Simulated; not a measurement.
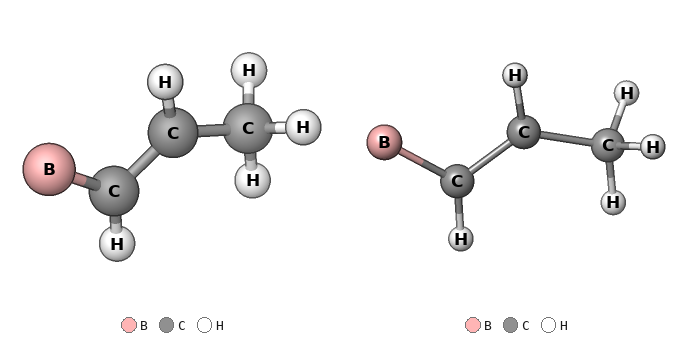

The same structure drawn twice, from different directions.

The geometry was computed by an optimisation with PBE-D4/def2-SVP. No frequency run is at hand to confirm it as a minimum.

### What is the molecular formula?

C₃H₅B, 9 atoms: 3 carbon, 5 hydrogen and 1 boron.

### How many atoms are distinct by symmetry?

8: 1 B, 1 C, 1 C, 1 C, 1 H, 1 H, 2 H, 1 H.

### Which point group does it belong to?

Cs.

### Count the bonded pairs by element.

5 C–H, 2 C–C, 1 C–B. Sticks follow a distance rule.

The calculation behind this (9 atoms in its input) needed 6.5 s of wall time on 2 threads of AMD EPYC 9B45. The host was shared with other jobs. The program was a development build.
